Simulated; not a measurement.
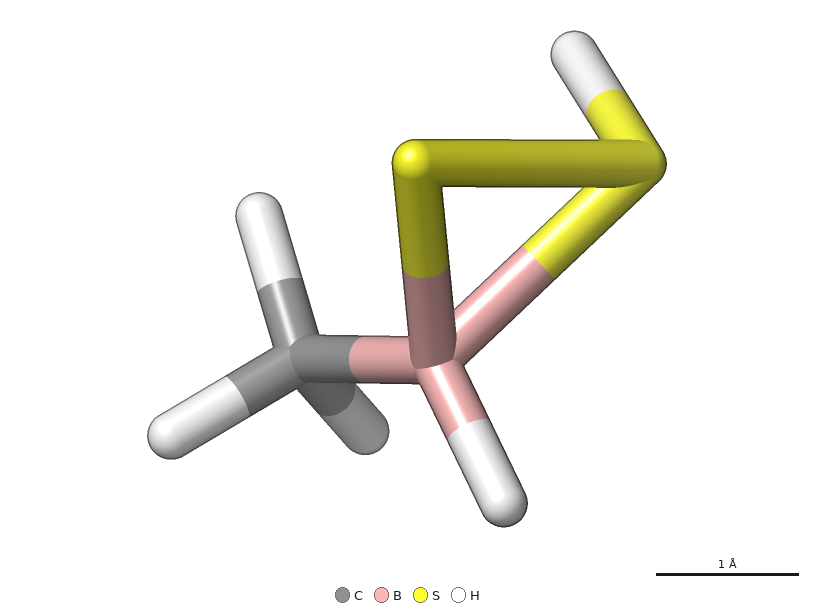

Starting geometry of the run.

The calculation was set up as follows.

```yaml
crystal:
  periodic: [false, false, false]
  atoms:
    - {symbol: C, position_ang: [-0.558471, 0.625805, 0.692362]}
    - {symbol: B, position_ang: [-0.405497, -0.431449, -0.465170]}
    - {symbol: S, position_ang: [0.606744, -2.015206, -0.162226]}
    - {symbol: S, position_ang: [1.424015, -0.531607, -1.319017]}
    - {symbol: H, position_ang: [0.288432, 0.643648, 1.384664]}
    - {symbol: H, position_ang: [-0.714587, 1.637318, 0.306067]}
    - {symbol: H, position_ang: [-1.448129, 0.376795, 1.281120]}
    - {symbol: H, position_ang: [-1.198936, -0.521850, -1.356244]}
    - {symbol: H, position_ang: [2.095028, 0.170046, -0.378555]}
basis:
  gaussian: {orbitals: def2-SVP}
hamiltonian: {xc: {name: revPBE}, dispersion: d3bjatm}
md: {timestep: 1 fs, n_steps: 30, ensemble: nvt_langevin, temperature: 300, initial_velocities: maxwell_boltzmann, friction: 0.01, seed: 579}
```

Command:

```sh
dft run in.yaml --threads 2 --pin off --events-out ev --progress --plain --max-ram 4352MiB
```

Result (its end):

```
mean field -23453.21663246 eV, -861.8898140817 hartree, gradient 1.6e-5 eV, S^2 0.000000; 1 other end points of the search recorded, 0 dependent functions left out
the calculation of the forces begins
reference -23453.21666809 eV, -861.8898153910 hartree; 24, 24 occupied and 65, 65 virtual orbitals, 1012 factors
md step    30: t =    30.00 fs  T =   116.1 K  F+E_penalty+E_count = -23453.77952977 eV  E_kin = 0.135072 eV  (30 SCF iters, 3 dispersion substeps)
Total energy: -23453.77956540 eV, -861.9105014857 hartree
Atom 0 at    -0.633178     0.631490     0.575253 Å, force     0.030341    -0.046727     1.771441 eV/Å
Atom 1 at    -0.424608    -0.458389    -0.549867 Å, force    -0.216652    -0.239885    -0.545652 eV/Å
Atom 2 at     0.624404    -2.069067    -0.138977 Å, force    -0.088124     0.798705    -0.544694 eV/Å
Atom 3 at     1.426953    -0.435119    -1.313694 Å, force     0.399064    -0.375115     0.553694 eV/Å
Atom 4 at     0.143186     0.496181     1.474473 Å, force    -1.284949     0.537210    -1.636388 eV/Å
Atom 5 at    -0.598932     1.651294     0.094894 Å, force     0.114799    -0.332889     0.536348 eV/Å
Atom 6 at    -1.678300     0.532406     1.045032 Å, force     0.980830     0.077214    -0.446764 eV/Å
Atom 7 at    -1.164020    -0.496557    -1.559447 Å, force     0.269569    -0.197000     0.615929 eV/Å
Atom 8 at     2.073406     0.272794    -0.301306 Å, force    -0.204880    -0.221514    -0.303915 eV/Å
Dipole moment:     0.324519     0.309883     0.030207 e Å
```

The run converged.

Timing: the run behind this (9 atoms in its input) took 39 s on 2 threads of Intel Xeon 6975P-C. The host was shared, and the program was a development build.
